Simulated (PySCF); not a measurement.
**C6H4F2 (SMILES Fc1ccc(F)cc1): density, localisation and related maps**

```yaml
atoms:
  - { symbol: F, position_ang: [-2.0162, -0.1115, 1.7903] }
  - { symbol: C, position_ang: [-1.0151, -0.0576, 0.9022] }
  - { symbol: C, position_ang: [-0.2705, -1.1960, 0.6620] }
  - { symbol: C, position_ang: [0.7661, -1.1394, -0.2572] }
  - { symbol: C, position_ang: [1.0212, 0.0539, -0.9047] }
  - { symbol: F, position_ang: [2.0227, 0.1065, -1.7925] }
  - { symbol: C, position_ang: [0.2771, 1.1927, -0.6655] }
  - { symbol: C, position_ang: [-0.7588, 1.1352, 0.2544] }
  - { symbol: H, position_ang: [-0.5038, -2.1114, 1.1907] }
  - { symbol: H, position_ang: [1.3735, -2.0088, -0.4744] }
  - { symbol: H, position_ang: [0.5098, 2.1080, -1.1948] }
  - { symbol: H, position_ang: [-1.3662, 2.0046, 0.4714] }
```

Geometry: PBE0-D3(BJ)/def2-TZVP.

All numbers below come from PySCF, PBE0/pcSseg-2, SCF density, gas phase, non-relativistic.

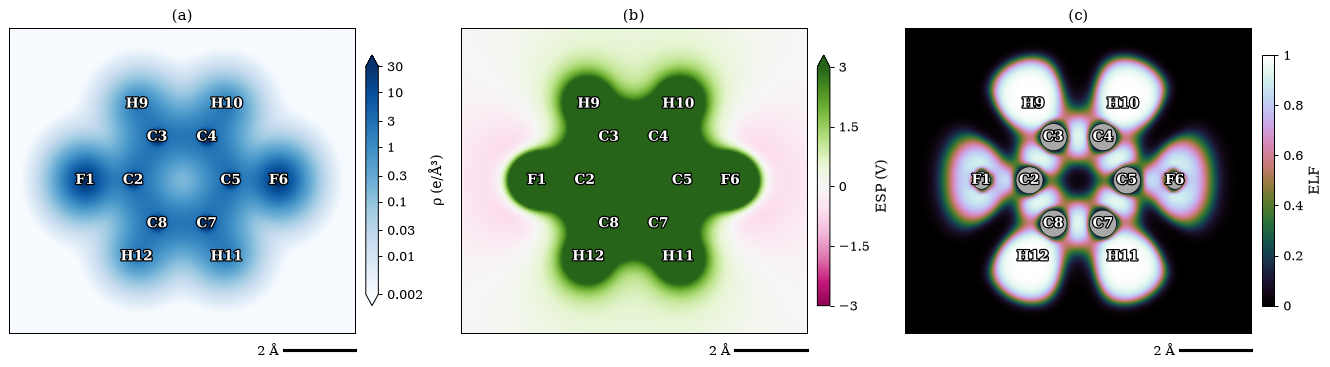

Figure 1. (a) electron density; (b) molecular electrostatic potential; (c) ELF on the molecular plane. Grey discs cover the atomic cores in the ELF map.

What does the map show?

The plane passes through F, C and H nuclei. C–F (1.34 Å): ρ at the midpoint is about 2.3 e/Å³; the ELF peaks at about 0.85 between the atoms; a shared but strongly polarised pair. C–C (1.38 Å): ρ at the midpoint is about 2.2 e/Å³; the ELF peaks at about 0.95 between the atoms; localised, covalent bonding. C–H (1.08 Å): ρ at the midpoint is about 2.1 e/Å³; the ELF climbs to about 1 towards the hydrogen, as it does in any bond to H; a covalent bond by its length. The ELF also peaks beside F6 and F1, away from the bonds: lone-pair regions. In this plane, outside the dense part of the molecule, the potential is most negative (−0.6 V) near F1 and F6.

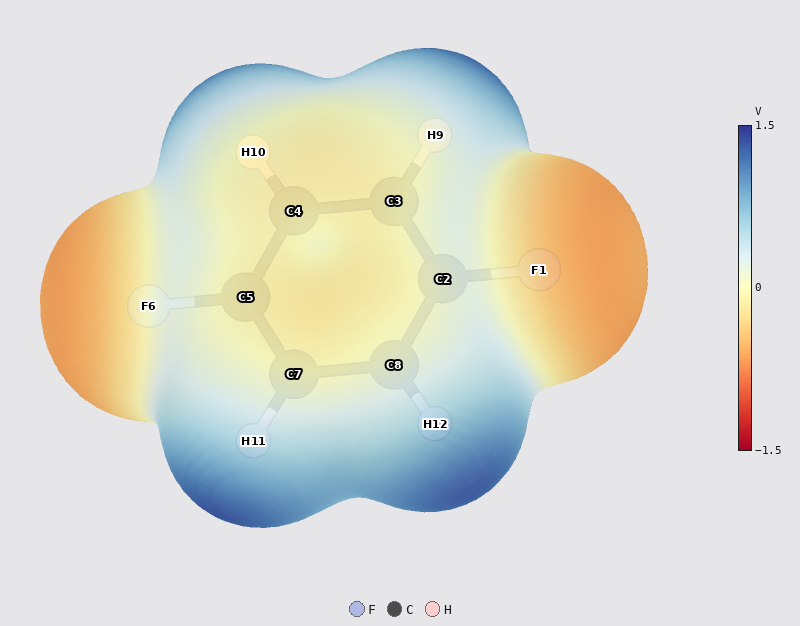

Figure 2. The molecular electrostatic potential painted on the density surface at 0.002 e/bohr³, seen at a tilt; red is negative and blue positive.

Which sites attract a positive test charge, and which a negative one?

A positive charge is drawn to the negative regions and a negative charge to the positive ones. The most negative region (about −0.6 V, or −14 kcal/mol for a unit charge) lies over F1 and F6, the most positive (about +1.3 V, or +30 kcal/mol for a unit charge) over H9, H10, H11 and H12.

What dipole moment does the calculation give?

Its dipole moment is zero.

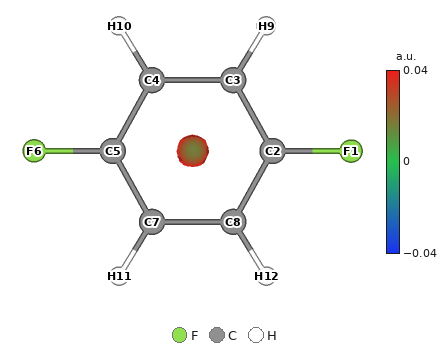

Figure 3. Non-covalent interaction (NCI) plot: the surface where the reduced density gradient is 0.6, for densities under 0.05 a.u., coloured by sign(λ₂)ρ; seen across its widest extent.

Which non-covalent interactions does the plot reveal?

Inside the ring or cage of C2, C3, C4, C5, C7 and C8: steric crowding (red).

Cost: the PBE0/pcSseg-2 NMR shielding run behind this (12 atoms in its input) took 53 s of wall time on 2 threads of AMD EPYC 7R43, with a peak memory of 2.4 GiB. The host was shared with other jobs, which can slow a run.
